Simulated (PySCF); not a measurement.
## TiB₂Cl₆O₂: NMR shielding calculation

System: TiB₂Cl₆O₂, SMILES ClB(Cl)[O][Ti]([Cl])([Cl])[O]B(Cl)Cl.
Method: GIAO HF/pcSseg-0 NMR shielding, non-relativistic, IEF-PCM benzene (PySCF 2.14.0).

The geometry comes from this level: GFN1-xTB. Figures and captions count atoms from 1; the log counts them from 0 in places.

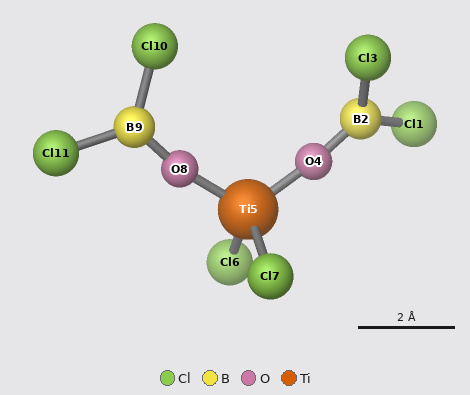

The structure (ball-and-stick view, seen at a tilt; atoms are numbered from 1 in the order of the input). Sticks mark near contacts.

### Key numbers

- outcome: converged
- total energy: −3800.270091 hartree
- HOMO: −13.00 eV
- LUMO: 0.16 eV
- dipole moment: 0.23 D
- isotropic shielding, Cl: 311.9 to 856.7 ppm
- isotropic shielding, B: 75.5 to 75.6 ppm
- isotropic shielding, O: −30.7 to −30.0 ppm
- isotropic shielding, Ti: 12.8 ppm
- hardware: 1 CPU thread, shared host
- wall time: 55 s
- peak memory: 1.1 GiB

### The input
```
{"job": {"kind": "nmr", "xc": "HF", "basis": "pcSseg-0", "pop": false, "solvent": "benzene", "scf": {"conv": 1e-11}}, "charge": 0, "multiplicity": 1}
Cl    -3.829811     1.040242     0.448031
B     -2.234737     0.603210     1.027085
Cl    -2.010769    -0.082069     2.627351
O     -1.166790     0.796491     0.240320
Ti     0.291780     0.884792    -0.669673
Cl    -0.202079     1.182340    -2.736894
Cl     1.398059     2.597190    -0.008539
O      1.296712    -0.507658    -0.540438
B      1.899166    -1.670758    -0.256189
Cl     1.158033    -2.747759     0.918682
Cl     3.400436    -2.096020    -1.049736
```

The first line tells a small driver script what to run in PySCF; the rest is the geometry in Å.

Run as:
```bash
OMP_NUM_THREADS=1 python <driver script> task.json out
```

### Log
```
final grid: 128568 points
cycle   1  E = -3799.8987389555  dE =  1.410e+00  |g| = 1.211e+00  |ddm| = 3.914e+00
cycle   2  E = -3799.8593982724  dE =  3.934e-02  |g| = 1.522e+00  |ddm| = 2.188e+00
cycle   3  E = -3800.2619459769  dE = -4.025e-01  |g| = 1.751e-01  |ddm| = 1.125e+00
cycle   4  E = -3800.2693727091  dE = -7.427e-03  |g| = 4.717e-02  |ddm| = 2.315e-01
cycle   5  E = -3800.2700068591  dE = -6.342e-04  |g| = 1.203e-02  |ddm| = 5.892e-02
cycle   6  E = -3800.2700711923  dE = -6.433e-05  |g| = 4.650e-03  |ddm| = 1.922e-02
cycle   7  E = -3800.2700879484  dE = -1.676e-05  |g| = 1.583e-03  |ddm| = 9.831e-03
cycle   8  E = -3800.2700911468  dE = -3.198e-06  |g| = 4.818e-04  |ddm| = 5.139e-03
cycle   9  E = -3800.2700914280  dE = -2.811e-07  |g| = 1.203e-04  |ddm| = 1.634e-03
cycle  10  E = -3800.2700914463  dE = -1.829e-08  |g| = 3.671e-05  |ddm| = 3.964e-04
cycle  11  E = -3800.2700914479  dE = -1.588e-09  |g| = 1.601e-05  |ddm| = 1.127e-04
cycle  12  E = -3800.2700914480  dE = -1.710e-10  |g| = 7.199e-06  |ddm| = 3.030e-05
cycle  13  E = -3800.2700914481  dE = -6.730e-11  |g| = 1.811e-06  |ddm| = 1.844e-05
cycle  14  E = -3800.2700914481  dE =  2.547e-11  |g| = 8.255e-07  |ddm| = 4.642e-06
cycle  15  E = -3800.2700914481  dE = -8.185e-12  |g| = 3.264e-07  |ddm| = 1.741e-06
converged SCF energy = -3800.2700914481

GIAO shielding tensors (ppm)
atom      isotropic    diamagn.    paramagn.     s11        s22        s33       span
  0 Cl     855.215    1144.607    -289.393    627.440    930.148   1008.056    380.616
  1 B       75.512     183.853    -108.341     48.466     85.102     92.969     44.504
  2 Cl     848.826    1146.021    -297.194    625.098    916.836   1004.544    379.445
  3 O      -30.015     414.207    -444.222   -231.359   -117.235    258.549    489.908
  4 Ti      12.759    1604.891   -1592.132   -262.290     81.233    219.334    481.624
  5 Cl     322.495    1147.812    -825.318   -228.295    101.663   1094.115   1322.410
  6 Cl     311.862    1147.815    -835.953   -230.803     69.006   1097.384   1328.187
  7 O      -30.684     414.590    -445.274   -252.037    -93.850    253.833    505.870
  8 B       75.599     184.216    -108.617     48.612     85.413     92.772     44.160
  9 Cl     848.607    1146.484    -297.877    627.874    910.762   1007.184    379.310
 10 Cl     856.710    1144.370    -287.660    629.095    932.249   1008.784    379.690
```

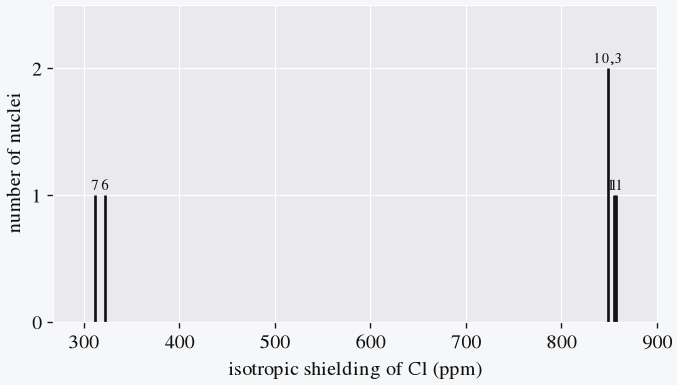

Isotropic shieldings of the chlorine nuclei in this fixed geometry, labelled by atom number; shielding grows to the right, so chemical shift grows to the left. The least shielded is Cl7 (311.9 ppm), the most shielded Cl11 (856.7 ppm).

Hardware: one thread of AMD EPYC. The machine was shared with other jobs.
